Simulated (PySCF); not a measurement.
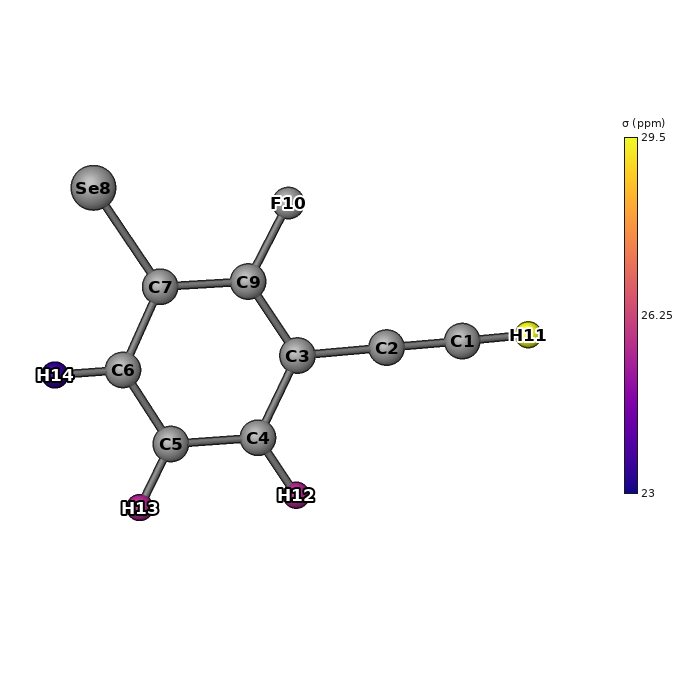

Atoms are coloured by their isotropic NMR shieldings (H only, the others grey). State: charge −1, singlet. The geometry was computed by an optimisation with GFN2-xTB. No frequency run is at hand to confirm it as a minimum. Level of theory: GIAO PBE0/pcSseg-1 NMR shielding, non-relativistic, gas phase (PySCF 2.14.0).

Which H atom is the most shielded (lowest chemical shift)?

Answer. H11 (29.50 ppm).

Which H atom is the least shielded (highest chemical shift)?

Answer. H14 (23.48 ppm).

How wide is the range of H shifts?

Answer. 6.02 ppm.

List the isotropic NMR shieldings of the H atoms.

```json
{"atom": "H11", "σ (ppm)": "29.50"}
{"atom": "H12", "σ (ppm)": "25.60"}
{"atom": "H13", "σ (ppm)": "25.61"}
{"atom": "H14", "σ (ppm)": "23.48"}
```

The geometry is semi-empirical. Around Se such bond lengths and angles can be off by a tenth of an ångström or more and by several degrees, and values that hang on the shape move with them.

The PBE0/pcSseg-1 NMR shielding run behind this (14 atoms in its input) took 44 s (wall time) on one thread (processor not recorded).
